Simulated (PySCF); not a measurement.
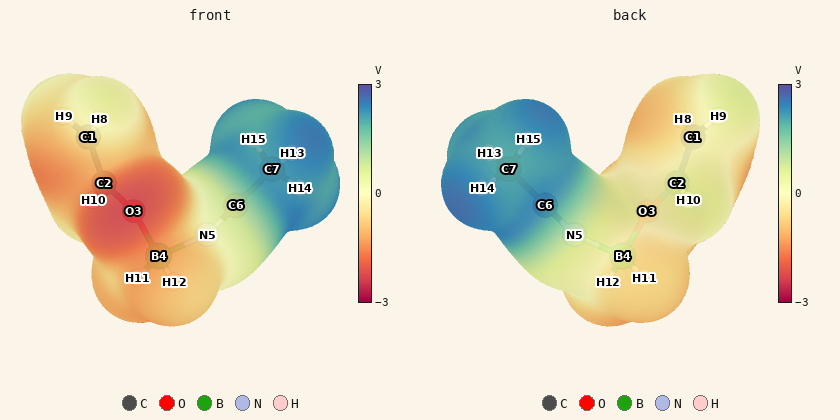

Figure. C4H8BNO (SMILES C=CO[BH2-][N+]#CC). The electrostatic potential painted on the density surface at 0.004 e/bohr³, seen from the front and from behind; the colour scale runs from red (negative) to blue (positive).

Geometry: GFN2-xTB.

All numbers below come from PBE0/pcSseg-1, SCF density, gas phase, non-relativistic (PySCF 2.14.0).

Input file:

```
{"job": {"kind": "nmr", "xc": "PBE0", "basis": "pcSseg-1"}, "charge": 0, "multiplicity": 1}
C     -2.588836     0.344482     0.636773
C     -1.868366    -0.200387    -0.337248
O     -1.036980    -1.225552    -0.149656
B     -0.074164    -1.591506    -1.168826
N      1.113183    -0.628716    -0.892887
C      1.715625     0.213366    -0.396417
C      2.481184     1.253567     0.211582
H     -2.531775    -0.021625     1.646245
H     -3.272662     1.147231     0.434988
H     -1.942534     0.184043    -1.355767
H     -0.386339    -1.354808    -2.296482
H      0.360821    -2.674435    -0.965697
H      2.787293     0.944863     1.211315
H      3.366802     1.462165    -0.388716
H      1.872335     2.155301     0.283225
```

Launched as:

```sh
OMP_NUM_THREADS=1 python probes_run.py task.json out
```

**Describe the electrostatic potential map.**

The most negative region (about −2.3 V) lies over O3, the most positive (about +2.6 V) over H14. O3 is a likely acceptor of a hydrogen bond.

**How polar is the molecule by this calculation?**

Its dipole moment is 7.78 D.

Timing: the PBE0/pcSseg-1 NMR shielding run behind this (15 atoms in its input) took 52 s on one thread of Arm Neoverse N1, with a peak memory of 0.72 GiB. The host was shared with other jobs, which can slow a run.
